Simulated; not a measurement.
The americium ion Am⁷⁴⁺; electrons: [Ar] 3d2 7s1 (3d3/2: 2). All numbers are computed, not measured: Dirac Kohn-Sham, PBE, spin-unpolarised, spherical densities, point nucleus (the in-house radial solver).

Wanted: the radial probability densities P² (large components) of 3d3/2 and 3p3/2.

3d3/2: outer maximum at 0.101 bohr, ⟨r⟩ = 0.120 bohr, 0 nodes, eigenvalue −9637 eV; 3p3/2: outer maximum at 0.133 bohr, ⟨r⟩ = 0.141 bohr, 1 node, eigenvalue −10.03 keV.

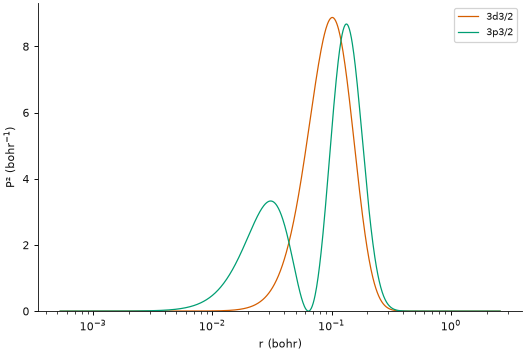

Time and hardware: the run behind this took 0.07 s on one thread (processor not recorded).
